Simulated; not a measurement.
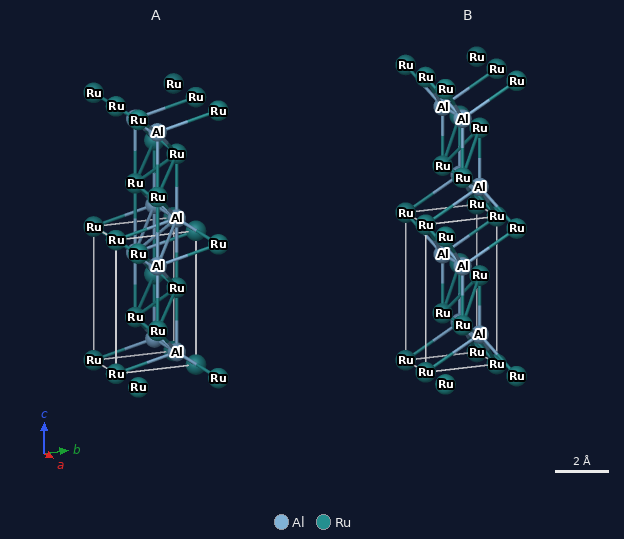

Two geometries of a crystal of Al₂Ru₃ (a generated structure, set up in P-3m1) (coarse preliminary run), drawn at one scale. One is the start of a relaxation, the other its converged end. Style: ball-and-stick. Shown: the cell of the calculation, repeated 2 × 1 × 2 with one cell outlined, slightly off an axis.

Method: DFT PBE, scalar-relativistic, plane waves, PAW. Settings: plane-wave cutoff 420 eV; k-point mesh 6 × 6 × 4; occupations gaussian; smearing width 0.1 eV; no spin polarisation; cell and atoms relaxed; force threshold 0.04 eV/Å; at most 70 steps.

Question: Which geometry has the lower energy?

Answer: Structure A is the relaxed one. The largest moves relative to the cell, 0.49 Å, are those of Al atoms. By element the largest moves are Al 0.49 Å, Ru 0.07 Å. The drawn cell changes as follows: a = b 3.650 → 4.100 Å (+12.3 %), c 5.675 → 5.140 Å (−9.4 %); the volume changes by +14.3 %. Among the contacts that change: Al–Ru 3.407 → 2.659 Å, Al–Al 3.500 → 2.825 Å, Al–Ru 2.194 → 2.617 Å, Al–Ru 2.268 → 2.481 Å. New near contacts form: Al–Ru (3.41 → 2.66 Å). Bond angles that change, for instance: Al–Ru–Al 92.4° → 110.9°, Al–Ru–Al 87.6° → 69.1°. The space group stays P-3m1 (No. 164). Over 7 accepted moves (9 points after the start) the energy falls by 797 meV per atom. The largest force component goes from 4.9 to 0.025 eV/Å. The pressure goes from 51.53 to 0.29 GPa. At 2 points the geometry stayed and the basis and grid were re-selected for the new cell (energy shift of 6.0 meV per atom at most each time). Cost: 33 s on 1 thread of Arm Neoverse V1, with other jobs on the host, peak memory 0.35 GiB.
